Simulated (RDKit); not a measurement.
# Geometry relaxation, with input and output: CH₄BFSi

The run: geometry relaxation of CH₄BFSi, SMILES FB1C[SiH2]1. Method and program: UFF (RDKit 2026.09.1).

The geometry comes from this level: GFN2-xTB.

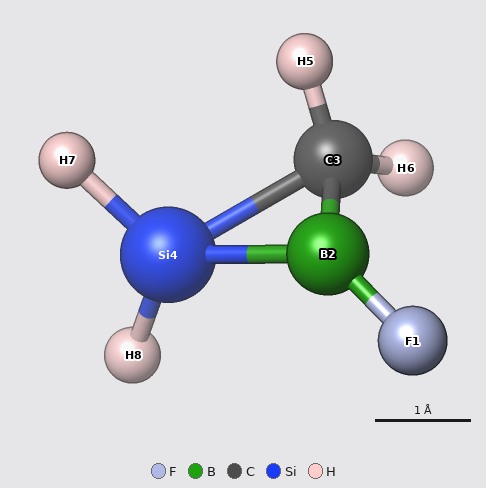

*The input geometry (ball-and-stick view, seen at a tilt; atoms are numbered from 1 in the order of the input).*

Bond lengths as drawn: B–C 1.52 Å, B–F 1.33 Å, B–Si 1.90 Å, C–H 1.08 to 1.09 Å, C–Si 2.02 Å and H–Si 1.46 Å.

The input (run.py):
```python
# UFF minimise with RDKit
import json
import numpy as np
from rdkit import Chem
from rdkit.Chem import AllChem

molecule = Chem.MolFromMolFile("mol.sdf", removeHs=False)
symbols = [a.GetSymbol() for a in molecule.GetAtoms()]
start = molecule.GetConformer().GetPositions().copy()

ff = AllChem.UFFGetMoleculeForceField(molecule)
e0 = ff.CalcEnergy()
print(f"start   E = {e0:.5f} kcal/mol")
path, flag, n = [], 1, 0
while flag and n < 2000:
    flag = ff.Minimize(maxIts=20, forceTol=0.0001)
    n += 20
    path.append((n, ff.CalcEnergy(), molecule.GetConformer().GetPositions().tolist()))
    print(f"{n:5d}   E = {path[-1][1]:.5f} kcal/mol")
print("converged" if flag == 0 else "iteration limit reached")
final = molecule.GetConformer().GetPositions()
for a, p in zip(symbols, final):
    print(f"{a:<2} {p[0]:11.5f} {p[1]:11.5f} {p[2]:11.5f}")
print(f"energy gained {e0 - path[-1][1]:.4f} kcal/mol")
json.dump(dict(symbols=symbols, start=start.tolist(), start_energy=e0, energy=path[-1][1], final=final.tolist(), path=path, success=flag == 0), open("results.json", "w"))
```

File mol.sdf:
```

     RDKit          3D

  8  8  0  0  0  0  0  0  0  0999 V2000
   -1.2977    0.9030    1.7591 F   0  0  0  0  0  0  0  0  0  0  0  0
   -0.7484    0.6935    0.5649 B   0  0  0  0  0  0  0  0  0  0  0  0
    0.7237    0.5945    0.1800 C   0  0  0  0  0  0  0  0  0  0  0  0
   -0.5251   -0.7934   -0.6009 Si  0  0  0  0  0  4  0  0  0  0  0  0
    1.1357    1.0687   -0.6978 H   0  0  0  0  0  0  0  0  0  0  0  0
    1.4915    0.5083    0.9419 H   0  0  0  0  0  0  0  0  0  0  0  0
   -0.3043   -0.8041   -2.0423 H   0  0  0  0  0  0  0  0  0  0  0  0
   -0.4754   -2.1705   -0.1049 H   0  0  0  0  0  0  0  0  0  0  0  0
  2  1  1  0
  3  2  1  0
  4  3  1  0
  4  2  1  0
  5  3  1  0
  6  3  1  0
  7  4  1  0
  8  4  1  0
M  END
$$$$
```

Run on 1 thread of Arm Neoverse V1, 24 GiB of memory available, shared host.

Command:
```bash
python run.py
```

What the program printed:
```
start   E = 175.61043 kcal/mol
   20   E = 97.90598 kcal/mol
   40   E = 97.60789 kcal/mol
   60   E = 97.60765 kcal/mol
converged
F     -1.69186     1.22082     1.43537
B     -0.67800     0.57108     0.63832
C      0.80453     0.45329     0.11476
Si    -0.07585    -0.88504    -0.66044
H      1.09554     1.27976    -0.56557
H      1.52390     0.14788     0.90205
H     -0.77914    -0.62765    -1.92580
H     -0.19912    -2.16014     0.06131
energy gained 78.0028 kcal/mol
```

Trajectory as extended XYZ (Å, eV, eV/Å), 3 frames, from step=20 to step=60:
```
8
Properties=species:S:1:pos:R:3 step=20 energy=4.24561
F    -1.6672    1.2300    1.5041
B    -0.6995    0.5914    0.6412
C     0.7845    0.4567    0.1047
Si   -0.1240   -0.8811   -0.6384
H     1.0683    1.2716   -0.5836
H     1.5155    0.1309    0.8733
H    -0.6788   -0.6372   -1.9793
H    -0.1987   -2.1624    0.0779
8
Properties=species:S:1:pos:R:3 step=40 energy=4.23268
F    -1.6908    1.2215    1.4358
B    -0.6779    0.5714    0.6380
C     0.8045    0.4534    0.1147
Si   -0.0758   -0.8851   -0.6609
H     1.0958    1.2804   -0.5649
H     1.5230    0.1482    0.9031
H    -0.7801   -0.6292   -1.9260
H    -0.1988   -2.1606    0.0602
8
Properties=species:S:1:pos:R:3 step=60 energy=4.23267
F    -1.6919    1.2208    1.4354
B    -0.6780    0.5711    0.6383
C     0.8045    0.4533    0.1148
Si   -0.0759   -0.8850   -0.6604
H     1.0955    1.2798   -0.5656
H     1.5239    0.1479    0.9021
H    -0.7791   -0.6277   -1.9258
H    -0.1991   -2.1601    0.0613
```

Summary:

| quantity | value |
| --- | --- |
| outcome | converged |
| total energy | 0.155548 hartree |
| peak memory | 0.073 GiB |

The RDKit run behind this (8 atoms in its input) needed 0.2 s of wall time on one thread of Arm Neoverse V1. The machine was shared with other jobs, which can slow a run.
